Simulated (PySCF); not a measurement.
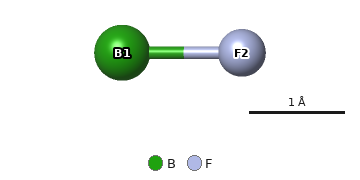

Fig. 1: The structure (ball-and-stick view, seen on its broad side; atoms are numbered from 1 in the order of the input). Bond lengths as drawn: B–F 1.26 Å.

# Two runs on BF

System: BF (Boron monofluoride), SMILES [B]F.
Method of run 1: TDDFT PBE0/def2-TZVP, vertical, gas phase, core orbitals frozen in the response (PySCF 2.14.0).

The geometry comes from this level: PBE0-D3(BJ)/def2-SVP. Text and figures count atoms from 1; the logs count them from 0 in places.

The input, run 1:
```
{"job": {"kind": "uv", "xc": "PBE0", "basis": "def2-TZVP"}, "charge": 0, "multiplicity": 1}
B      0.654343    -0.087947     0.015738
F     -0.604623     0.000237    -0.037968
```

The first line tells a small driver script what to run in PySCF; the rest is the geometry in Å.

Command:
```bash
OMP_NUM_THREADS=1 python <driver script> task.json out
```

Hardware: 1 CPU thread, shared host.

Output (run 1):
```
coarse grid: 2176 points
cycle   1  E = -124.5528960997  dE =  1.180e-01  |g| = 3.856e-01  |ddm| = 1.037e+00
cycle   2  E = -124.5079693408  dE =  4.493e-02  |g| = 6.737e-01  |ddm| = 4.005e-01
cycle   3  E = -124.5761272870  dE = -6.816e-02  |g| = 1.238e-02  |ddm| = 2.345e-01
cycle   4  E = -124.5761595643  dE = -3.228e-05  |g| = 3.133e-03  |ddm| = 1.586e-02
cycle   5  E = -124.5761610153  dE = -1.451e-06  |g| = 2.398e-04  |ddm| = 2.847e-03
final grid: 22816 points
cycle   6  E = -124.5802248046  dE = -6.148e-05  |g| = 2.011e-03  |ddm| = 1.995e-02
cycle   7  E = -124.5802250578  dE = -2.532e-07  |g| = 1.667e-03  |ddm| = 2.378e-03
cycle   8  E = -124.5802254328  dE = -3.750e-07  |g| = 8.685e-04  |ddm| = 1.013e-03
cycle   9  E = -124.5802255356  dE = -1.028e-07  |g| = 3.285e-05  |ddm| = 2.804e-04
cycle  10  E = -124.5802255359  dE = -2.923e-10  |g| = 1.160e-05  |ddm| = 5.518e-05
converged SCF energy = -124.5802255359

Static polarisability (au): isotropic 19.421, principal 17.762 20.250 20.250

Singlet excitations
state   eV       nm        f      main configurations
  1   6.2236    199.2   0.23869   H->L+1 0.99
  2   6.2236    199.2   0.23870   H->L 0.99
  3   8.6283    143.7   0.19415   H->L+2 0.96
  4  10.2191    121.3   0.17857   H->L+3 0.96
  5  10.5356    117.7   0.06691   H->L+5 0.85, H->L+4 0.15
  6  10.5356    117.7   0.06691   H->L+4 0.85, H->L+5 0.15
  7  11.5044    107.8   0.00000   H-1->L 0.49, H-2->L+1 0.49
  8  11.6704    106.2   0.00000   H-2->L 0.49, H-1->L+1 0.49
  9  11.6704    106.2   0.00000   H-2->L+1 0.49, H-1->L 0.49
 10  13.7112     90.4   0.13105   H-1->L+1 0.43, H-2->L 0.43, H->L+6 0.10

Triplet excitations (Tamm-Dancoff, eV): 3.2520 3.2521 7.6273 8.9923
```

Run 2 used a changed input.

The two runs side by side:

| quantity | run 1 | run 2 |
| --- | --- | --- |
| outcome | converged | converged |
| total energy (hartree) | −124.580226 | −124.427063 |
| HOMO (eV) | −8.02 | −7.88 |
| LUMO (eV) | −1.03 | −0.93 |
| dipole moment (D) | 1.01 | 1.20 |
| lowest excitation (eV) | 6.22 | 6.25 |
| SCF iterations | 10 | 10 |
| strongest computed line (eV) | 6.22 | 13.97 |
| basis functions | 62 | 28 |

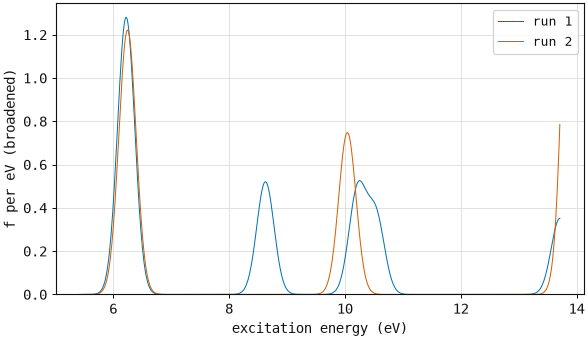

Fig. 2: Absorption of the two runs from their computed states, each broadened by a Gaussian of 0.35 eV full width; the range ends where the shorter list of states ends.

Which change of the input explains these differences?

The change (lines with − go, lines with + come):
```diff
-"basis": "def2-TZVP"
+"basis": "def2-SVP"
```

The total energy of run 2 is 96.1 kcal/mol higher, which measures the change of settings and not a stability. The HOMO goes from −8.02 to −7.88 eV. The LUMO goes from −1.03 to −0.93 eV. The dipole moment goes from 1.01 to 1.20 D. The strongest computed line goes from 6.22 to 13.97 eV (the strongest in each run, whichever transition that is). The number of SCF iterations is the same. The basis functions go from 62 to 28.

Output (run 2):
```
coarse grid: 2176 points
cycle   1  E = -124.3829250521  dE =  1.074e-01  |g| = 3.827e-01  |ddm| = 1.447e+00
cycle   2  E = -124.3365226917  dE =  4.640e-02  |g| = 6.560e-01  |ddm| = 5.664e-01
cycle   3  E = -124.4082263834  dE = -7.170e-02  |g| = 1.321e-02  |ddm| = 3.489e-01
cycle   4  E = -124.4082626367  dE = -3.625e-05  |g| = 2.244e-03  |ddm| = 1.193e-02
cycle   5  E = -124.4082634305  dE = -7.938e-07  |g| = 1.443e-04  |ddm| = 1.833e-03
final grid: 22816 points
cycle   6  E = -124.4270621444  dE = -2.526e-05  |g| = 1.870e-03  |ddm| = 1.120e-02
cycle   7  E = -124.4270615997  dE =  5.447e-07  |g| = 2.823e-03  |ddm| = 3.361e-03
cycle   8  E = -124.4270629541  dE = -1.354e-06  |g| = 1.336e-04  |ddm| = 1.569e-03
cycle   9  E = -124.4270629581  dE = -4.049e-09  |g| = 2.191e-05  |ddm| = 1.895e-04
cycle  10  E = -124.4270629583  dE = -1.296e-10  |g| = 5.776e-06  |ddm| = 4.121e-05
converged SCF energy = -124.4270629583

Static polarisability (au): isotropic 17.350, principal 15.602 18.224 18.224

Singlet excitations
state   eV       nm        f      main configurations
  1   6.2473    198.5   0.22772   H->L 0.75, H->L+1 0.25
  2   6.2473    198.5   0.22772   H->L+1 0.75, H->L 0.25
  3  10.0433    123.4   0.27878   H->L+2 0.97
  4  11.5220    107.6   0.00000   H-1->L 0.49, H-2->L+1 0.49
  5  11.7163    105.8   0.00000   H-2->L 0.45, H-1->L+1 0.45
  6  11.7163    105.8   0.00000   H-2->L+1 0.45, H-1->L 0.45
  7  13.9056     89.2   0.21250   H->L+4 0.58, H->L+5 0.36
  8  13.9056     89.2   0.21250   H->L+5 0.58, H->L+4 0.36
  9  13.9681     88.8   0.49852   H->L+3 0.78, H-2->L 0.10, H-1->L+1 0.10
 10  14.4675     85.7   0.02027   H-3->L 0.93

Triplet excitations (Tamm-Dancoff, eV): 3.1952 3.1952 8.5819 10.6671
```

Wall time of the runs with 2 atoms in the input: TDDFT PBE0/def2-SVP, 0.4 s; TDDFT PBE0/def2-TZVP, 0.74 s. They ran on one thread of Intel Xeon Platinum 8375C. The times give a sense of scale, and aren't a controlled comparison. The machines were shared, so the times are rough.
